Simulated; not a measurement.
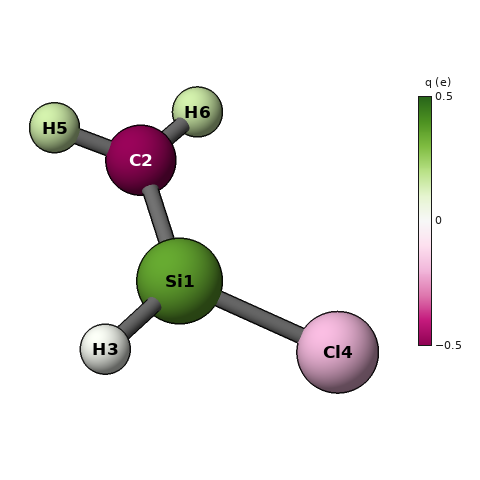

Atoms are coloured by their Mulliken charges. The computed structure is the end point of a PBE0-D4/def2-TZVP optimisation. Properties computed with RKS PBE0-D4/def2-TZVP.

Give the Mulliken charges atom by atom.

```tsv
atom	value (e)
Si1	0.35
C2	−0.49
H3	0.02
Cl4	−0.20
H5	0.15
H6	0.16
```

Mulliken values depend strongly on the basis set and can even reverse the polarity of a bond.

The PBE0-D4/def2-TZVP relaxation behind this (6 atoms in its input) took 11 s on 4 threads of Arm Neoverse V2. The host was shared, so the time is rough. The program was a development build.
